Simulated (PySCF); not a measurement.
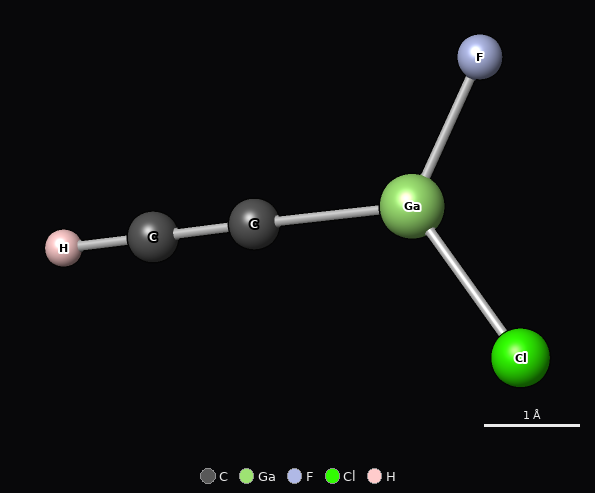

*The input geometry (ball-and-stick view, seen at a tilt). Sticks mark near contacts.*

# Run report: C2HClFGa, geometry relaxation (part 1 of 2)

C2HClFGa, SMILES C#[C][Ga]([F])[Cl], computed with HF/cc-pVDZ, RHF (PySCF 2.14.0).

The geometry comes from this level: PBE0-D4/def2-TZVP.

## Input file (run.py)
```python
# C#[C][Ga]([F])[Cl]
from pyscf import gto, scf
from pyscf.geomopt.geometric_solver import kernel as optimise

system = gto.Mole()
system.atom = '''
C      2.610657     0.905746     2.335135
C      0.945808     0.288561     0.907446
Ga    -1.636314    -0.640050    -1.351532
F     -3.721627    -3.061356    -0.589784
Cl    -2.280710     1.059758    -4.904028
H      4.081997     1.447152     3.602763
'''
system.charge = 0
system.spin = 0
system.max_memory = 1860
system.unit = 'bohr'
system.basis = 'cc-pvdz'
system.verbose = 3
system.build()

calc0 = scf.RHF(system)
calc0 = calc0.density_fit(auxbasis='def2-universal-jkfit')
calc0.conv_tol = 1e-10
converged, mol_eq = optimise(calc0, maxsteps=60, convergence_set='GAU_TIGHT')
print('converged:', converged)
print(mol_eq.tostring())

calc0.reset(mol_eq)
system = mol_eq
calc0.kernel()
if not calc0.converged:
    calc0 = calc0.newton().run(calc0.mo_coeff, calc0.mo_occ)
e_tot = calc0.e_tot
print(f'total energy: {e_tot:.8f} hartree')
```

Hardware: 1 thread of Arm Neoverse N1, 24 GiB of memory available, shared host.

Command:
```bash
OMP_NUM_THREADS=1 python run.py
```

## The program's output
```
#|     Arguments passed to driver run_optimizer():      |#
convergence_set           GAU_TIGHT
customengine              <pyscf.geomopt.geometric_solver.PySCFEngine object>
maxiter                   60
----------------------------------------------------------
Custom engine selected.
Bonds will be generated from interatomic distances less than 1.20 times sum of covalent radii
18 internal coordinates being used (instead of 18 Cartesians)
Internal coordinate system (atoms numbered from 1):
Distance 1-2
Distance 1-6
Distance 2-3
Distance 3-4
Distance 3-5
Angle 2-3-5
Angle 4-3-5
LinearAngleX 2-1-6
LinearAngleY 2-1-6
LinearAngleX 1-2-3
LinearAngleY 1-2-3
Out-of-Plane 3-2-4-5
Translation-X 1-6
Translation-Y 1-6
Translation-Z 1-6
Rotation-A 1-6
Rotation-B 1-6
Rotation-C 1-6
<class 'geometric.internal.Distance'> : 5
<class 'geometric.internal.Angle'> : 2
<class 'geometric.internal.LinearAngle'> : 4
<class 'geometric.internal.OutOfPlane'> : 1
<class 'geometric.internal.TranslationX'> : 1
<class 'geometric.internal.TranslationY'> : 1
<class 'geometric.internal.TranslationZ'> : 1
<class 'geometric.internal.RotationA'> : 1
<class 'geometric.internal.RotationB'> : 1
<class 'geometric.internal.RotationC'> : 1
> ===== Optimization Info: ====
> Job type: Energy minimization
> Maximum number of optimization cycles: 60
> Initial / maximum trust radius (Angstrom): 0.100 / 0.300
> Convergence Criteria:
> Will converge when all 5 criteria are reached:
>  |Delta-E| < 1.00e-06
>  RMS-Grad  < 1.00e-05
>  Max-Grad  < 1.50e-05
>  RMS-Disp  < 4.00e-05
>  Max-Disp  < 6.00e-05
> === End Optimization Info ===

Geometry optimization cycle 1
Cartesian coordinates (Angstrom)
 Atom        New coordinates             dX        dY        dZ
   C   1.381500   0.479300   1.235700    0.000000  0.000000  0.000000
   C   0.500500   0.152700   0.480200    0.000000  0.000000  0.000000
  Ga  -0.865900  -0.338700  -0.715200    0.000000  0.000000  0.000000
   F  -1.969400  -1.620000  -0.312100    0.000000  0.000000  0.000000
  Cl  -1.206900   0.560800  -2.595100    0.000000  0.000000  0.000000
   H   2.160100   0.765800   1.906500    0.000000  0.000000  0.000000
converged SCF energy = -2558.53584173682
--------------- DFRHF_Scanner gradients ---------------
         x                y                z
0 C     0.0082065008     0.0030560572     0.0070301326
1 C    -0.0143408434    -0.0052024879    -0.0124780615
2 Ga     0.0028363902     0.0036572805    -0.0016011932
3 F     0.0014342067     0.0018927095    -0.0008757790
4 Cl     0.0012386308    -0.0036415359     0.0074075358
5 H     0.0006251149     0.0002379766     0.0005173653
----------------------------------------------
cycle 1: E = -2558.53584174  dE = -2558.54  norm(grad) = 0.0248054
Step    0 : Gradient = 1.013e-02/1.971e-02 (rms/max) Energy = -2558.5358417368
Hessian Eigenvalues: 4.50000e-02 5.00000e-02 5.00000e-02 ... 3.16417e-01 3.76249e-01 1.02031e+00

Geometry optimization cycle 2
Cartesian coordinates (Angstrom)
 Atom        New coordinates             dX        dY        dZ
   C   1.385797   0.479523   1.241455    0.004296  0.000222  0.005754
   C   0.509803   0.155622   0.488945    0.009303  0.002922  0.008745
  Ga  -0.870369  -0.339861  -0.719803   -0.004468 -0.001161 -0.004603
   F  -1.971738  -1.625546  -0.306846   -0.002338 -0.005546  0.005254
  Cl  -1.216625   0.565499  -2.616274   -0.009726  0.004699 -0.021174
   H   2.163033   0.764664   1.912524    0.002933 -0.001136  0.006024
converged SCF energy = -2558.53619178122
--------------- DFRHF_Scanner gradients ---------------
         x                y                z
0 C    -0.0015751763    -0.0005609333    -0.0013812772
1 C     0.0022412859     0.0006270114     0.0022371873
2 Ga    -0.0002760100     0.0010049827    -0.0019507619
3 F    -0.0004151764    -0.0004846230     0.0001554348
4 Cl     0.0000375798    -0.0005974515     0.0009780795
5 H    -0.0000125031     0.0000110137    -0.0000386624
----------------------------------------------
cycle 2: E = -2558.53619178  dE = -0.000350044  norm(grad) = 0.00466531
Step    1 : Displace = 1.252e-02/2.377e-02 (rms/max) Trust = 1.000e-01 (=) Grad = 1.905e-03/3.228e-03 (rms/max) E (change) = -2558.5361917812 (-3.500e-04) Quality = 0.948
Hessian Eigenvalues: 4.50000e-02 5.00000e-02 5.00000e-02 ... 3.21531e-01 3.76303e-01 1.08965e+00

Geometry optimization cycle 3
Cartesian coordinates (Angstrom)
 Atom        New coordinates             dX        dY        dZ
   C   1.385791   0.479917   1.240815   -0.000005  0.000395 -0.000640
   C   0.508893   0.155271   0.488153   -0.000910 -0.000351 -0.000792
  Ga  -0.870577  -0.341471  -0.717628   -0.000208 -0.001610  0.002175
   F  -1.972519  -1.626124  -0.307051   -0.000780 -0.000578 -0.000205
  Cl  -1.214783   0.567061  -2.616040    0.001842  0.001562  0.000234
   H   2.163095   0.765246   1.911751    0.000062  0.000582 -0.000773
converged SCF energy = -2558.53620229167
--------------- DFRHF_Scanner gradients ---------------
         x                y                z
0 C     0.0000748085     0.0000613540     0.0000136576
1 C     0.0000412949    -0.0001108446     0.0002318008
2 Ga     0.0000776512     0.0003637405    -0.0004533745
3 F    -0.0001125310    -0.0001153670     0.0000177291
4 Cl    -0.0000542987    -0.0001889026     0.0002148200
5 H    -0.0000269250    -0.0000099804    -0.0000246331
----------------------------------------------
cycle 3: E = -2558.53620229  dE = -1.05105e-05  norm(grad) = 0.000730517
Step    2 : Displace = 1.699e-03/2.715e-03 (rms/max) Trust = 1.414e-01 (+) Grad = 2.982e-04/5.864e-04 (rms/max) E (change) = -2558.5362022917 (-1.051e-05) Quality = 1.210
Hessian Eigenvalues: 4.50000e-02 5.00000e-02 5.00000e-02 ... 3.16383e-01 3.76237e-01 1.17870e+00

Geometry optimization cycle 4
Cartesian coordinates (Angstrom)
 Atom        New coordinates             dX        dY        dZ
   C   1.385651   0.480172   1.240205   -0.000140  0.000255 -0.000609
   C   0.508662   0.155299   0.487768   -0.000231  0.000028 -0.000385
  Ga  -0.870956  -0.342591  -0.716411   -0.000379 -0.001120  0.001217
   F  -1.973403  -1.626781  -0.307307   -0.000884 -0.000657 -0.000256
  Cl  -1.213124   0.568097  -2.615274    0.001660  0.001036  0.000766
   H   2.163069   0.765704   1.911019   -0.000025  0.000458 -0.000733
converged SCF energy = -2558.53620340288
--------------- DFRHF_Scanner gradients ---------------
         x                y                z
0 C     0.0000183856     0.0000411254    -0.0000379981
1 C    -0.0000833066    -0.0000900519     0.0000205319
2 Ga     0.0001344389     0.0000750187     0.0000782458
3 F    -0.0000178340     0.0000095264    -0.0000411162
4 Cl    -0.0000564058    -0.0000297468    -0.0000354281
5 H     0.0000047218    -0.0000058718     0.0000157646
----------------------------------------------
cycle 4: E = -2558.5362034  dE = -1.11122e-06  norm(grad) = 0.000237686
Step    3 : Displace = 1.290e-03/2.098e-03 (rms/max) Trust = 2.000e-01 (+) Grad = 9.703e-05/1.727e-04 (rms/max) E (change) = -2558.5362034029 (-1.111e-06) Quality = 1.142
Hessian Eigenvalues: 4.50009e-02 5.00000e-02 5.00000e-02 ... 3.25356e-01 3.77328e-01 1.17802e+00

Geometry optimization cycle 5
Cartesian coordinates (Angstrom)
 Atom        New coordinates             dX        dY        dZ
   C   1.385557   0.480183   1.240053   -0.000094  0.000011 -0.000153
   C   0.508621   0.155413   0.487492   -0.000041  0.000114 -0.000276
  Ga  -0.871222  -0.342934  -0.716343   -0.000267 -0.000343  0.000068
   F  -1.973523  -1.627090  -0.306956   -0.000120 -0.000309  0.000351
  Cl  -1.212501   0.568576  -2.615085    0.000623  0.000479  0.000189
   H   2.162968   0.765752   1.910839   -0.000101  0.000048 -0.000179
converged SCF energy = -2558.53620359667
--------------- DFRHF_Scanner gradients ---------------
         x                y                z
0 C     0.0000387159     0.0000408099    -0.0000085488
1 C    -0.0000775686    -0.0000634616    -0.0000093690
2 Ga     0.0000785641     0.0000079600     0.0000936997
3 F    -0.0000030182     0.0000158772    -0.0000268416
4 Cl    -0.0000346693     0.0000059942    -0.0000571346
5 H    -0.0000020240    -0.0000071798     0.0000081943
----------------------------------------------
cycle 5: E = -2558.5362036  dE = -1.93782e-07  norm(grad) = 0.000184368
Step    4 : Displace = 4.559e-04/8.066e-04 (rms/max) Trust = 2.828e-01 (+) Grad = 7.527e-05/1.225e-04 (rms/max) E (change) = -2558.5362035967 (-1.938e-07) Quality = 1.474
Hessian Eigenvalues: 4.49953e-02 5.00000e-02 5.00000e-02 ... 3.19114e-01 3.77171e-01 1.18017e+00

Geometry optimization cycle 6
Cartesian coordinates (Angstrom)
 Atom        New coordinates             dX        dY        dZ
   C   1.385418   0.480121   1.239936   -0.000139 -0.000062 -0.000117
   C   0.508580   0.155660   0.487147   -0.000041  0.000247 -0.000345
  Ga  -0.871576  -0.343033  -0.716391   -0.000353 -0.000099 -0.000048
   F  -1.973414  -1.627404  -0.306467    0.000109 -0.000313  0.000489
  Cl  -1.211949   0.568916  -2.614953    0.000552  0.000340  0.000133
   H   2.162842   0.765639   1.910727   -0.000127 -0.000113 -0.000112
converged SCF energy = -2558.53620369116
--------------- DFRHF_Scanner gradients ---------------
         x                y                z
0 C     0.0000095861     0.0000166335    -0.0000140511
1 C    -0.0000129438    -0.0000220918     0.0000067116
2 Ga    -0.0000049654    -0.0000039888     0.0000259644
3 F     0.0000071671     0.0000030292    -0.0000037026
4 Cl     0.0000018470     0.0000089384    -0.0000191336
5 H    -0.0000006910    -0.0000025204     0.0000042113
----------------------------------------------
cycle 6: E = -2558.53620369  dE = -9.44888e-08  norm(grad) = 5.02948e-05
Step    5 : Displace = 4.440e-04/6.621e-04 (rms/max) Trust = 3.000e-01 (+) Grad = 2.053e-05/2.673e-05 (rms/max) E (change) = -2558.5362036912 (-9.449e-08) Quality = 1.086
Hessian Eigenvalues: 4.50764e-02 4.99998e-02 5.00000e-02 ... 3.17976e-01 3.77153e-01 1.17902e+00

Geometry optimization cycle 7
Cartesian coordinates (Angstrom)
 Atom        New coordinates             dX        dY        dZ
   C   1.385383   0.480094   1.239961   -0.000035 -0.000028  0.000025
   C   0.508695   0.155686   0.486978    0.000115  0.000027 -0.000169
  Ga  -0.871375  -0.343224  -0.716617    0.000200 -0.000192 -0.000227
   F  -1.973433  -1.627286  -0.306260   -0.000018  0.000118  0.000207
  Cl  -1.212081   0.568997  -2.614913   -0.000132  0.000081  0.000040
   H   2.162711   0.765633   1.910851   -0.000131 -0.000006  0.000124
converged SCF energy = -2558.53620369352
--------------- DFRHF_Scanner gradients ---------------
         x                y                z
0 C     0.0000026065     0.0000110167    -0.0000114235
1 C    -0.0000070454    -0.0000038581     0.0000183112
2 Ga     0.0000063503    -0.0000201175    -0.0000206074
3 F    -0.0000030311     0.0000059460     0.0000071899
4 Cl     0.0000011214     0.0000090932     0.0000052868
5 H    -0.0000000017    -0.0000020803     0.0000012429
----------------------------------------------
cycle 7: E = -2558.53620369  dE = -2.36241e-09  norm(grad) = 4.17395e-05
Step    6 : Displace = 2.191e-04/3.580e-04 (rms/max) Trust = 3.000e-01 (=) Grad = 1.704e-05/2.949e-05 (rms/max) E (change) = -2558.5362036935 (-2.362e-09) Quality = 0.235
Hessian Eigenvalues: 4.99960e-02 5.00000e-02 5.00000e-02 ... 3.18759e-01 3.77173e-01 1.17940e+00

Geometry optimization cycle 8
Cartesian coordinates (Angstrom)
 Atom        New coordinates             dX        dY        dZ
   C   1.385387   0.480074   1.239982    0.000004 -0.000020  0.000021
   C   0.508693   0.155779   0.486957   -0.000002  0.000093 -0.000021
  Ga  -0.871448  -0.343080  -0.716582   -0.000072  0.000145  0.000035
   F  -1.973332  -1.627309  -0.306265    0.000100 -0.000023 -0.000004
  Cl  -1.212127   0.568899  -2.614982   -0.000045 -0.000098 -0.000070
   H   2.162726   0.765537   1.910890    0.000015 -0.000096  0.000039
converged SCF energy = -2558.53620370312
--------------- DFRHF_Scanner gradients ---------------
         x                y                z
0 C     0.0000039601     0.0000093705    -0.0000088260
1 C    -0.0000023989    -0.0000067483     0.0000154687
2 Ga    -0.0000028070    -0.0000043538    -0.0000182356
3 F    -0.0000010553     0.0000005545     0.0000047058
4 Cl     0.0000036116     0.0000028655     0.0000068030
5 H    -0.0000013104    -0.0000016885     0.0000000840
----------------------------------------------
cycle 8: E = -2558.5362037  dE = -9.60199e-09  norm(grad) = 3.04468e-05
Step    7 : Displace = 1.122e-04/1.654e-04 (rms/max) Trust = 1.096e-04 (-) Grad = 1.243e-05/1.896e-05 (rms/max) E (change) = -2558.5362037031 (-9.602e-09) Quality = 1.178
Hessian Eigenvalues: 4.99925e-02 4.99996e-02 5.00000e-02 ... 3.18393e-01 3.77650e-01 1.17883e+00
```

The PySCF run behind this (6 atoms in its input) took 54 s of wall time on one thread of Arm Neoverse N1. The machine was shared, so the time is rough.
